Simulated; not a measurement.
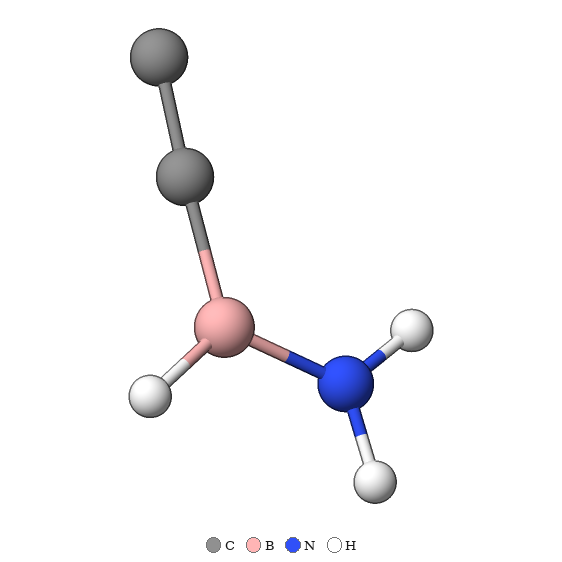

The picture shows a molecular structure as a ball-and-stick model. Every bond is drawn as one stick, whatever its order.

Charge 0, doublet. The geometry was computed by an optimisation with PBE0-D4/def2-TZVP. No frequency run is at hand to confirm it as a minimum.

What does the picture show?

Formula C₂H₃BN. This geometry has Cs symmetry. It is an open-shell species. All atoms lie on one plane. Coordination: 1 C linear; 1 B trigonal planar; 1 N trigonal planar.

The parts below concern this one geometry. Atoms keep their numbers from picture to picture.

Electronic properties

No frequency run is at hand to confirm it as a minimum. Level of theory: UKS PBE0-D4/def2-TZVPP.

What does the calculation give?

- HOMO energy (Kohn–Sham orbital): −7.98 eV
- ⟨S²⟩ of the determinant: 0.785
- dispersion correction: −8.4 kJ/mol

Dipole moment

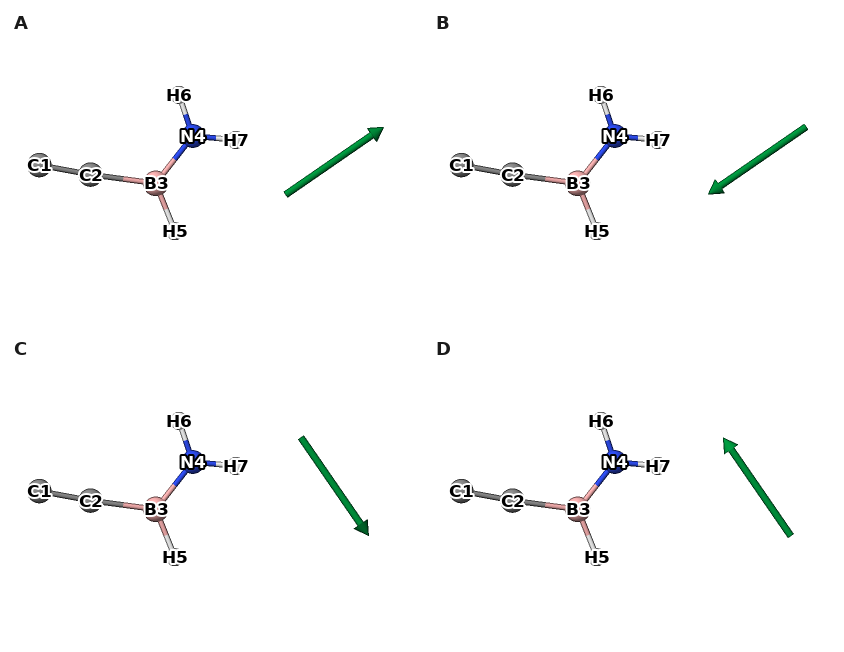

The same molecule four times, each with an arrow. No frequency run is at hand to confirm it as a minimum. Level of theory: UKS PBE0-D4/def2-TZVP.

**Which arrow points along the dipole moment, from the negative to the positive end?**

A. The dipole moment is 2.35 D; it points from the side of C1 to the side of H7 (the outermost atoms at the two ends).

Charges

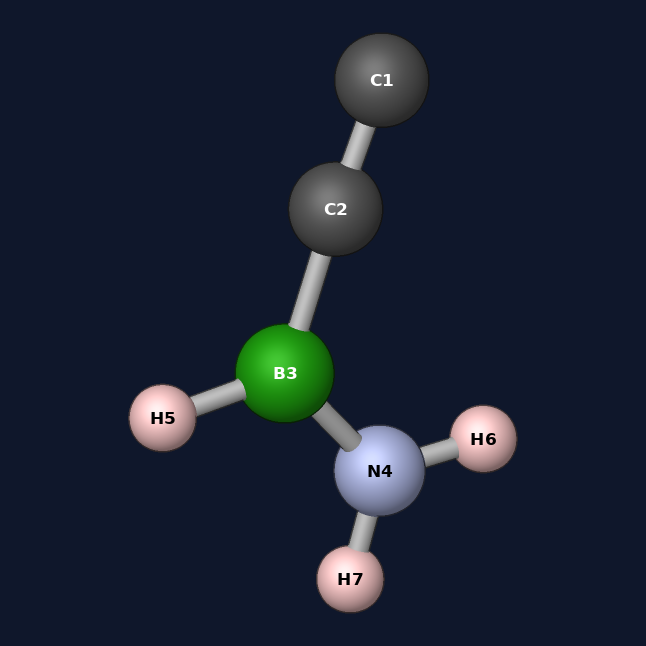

The questions are on Mulliken charges. No frequency run is at hand to confirm it as a minimum. Properties computed with UKS PBE0-D4/def2-TZVP.

**Which atom carries the highest charge (most positive or least negative)?**

H6, H7 (0.25 e).

**And the lowest?**

N4 (−0.43 e).

Give the Mulliken charges atom by atom.

| atom | value (e) |
| --- | --- |
| C1 | −0.05 |
| C2 | −0.12 |
| B3 | 0.08 |
| N4 | −0.43 |
| H5 | 0.02 |
| H6 | 0.25 |
| H7 | 0.25 |

Mulliken values depend strongly on the basis set and can even reverse the polarity of a bond.

Wall times with 7 atoms in the input: PBE0-D4/def2-TZVPP, 12 s; PBE0-D4/def2-TZVP, 1.8 min. They ran on 2 threads of Arm Neoverse V1. Launch command: `dft run in.yaml --threads 2 --pin off --events-out ev --progress --plain --max-ram 4352MiB`. Each time covers all that its run computed. The hosts were shared with other jobs. The program was a development build.
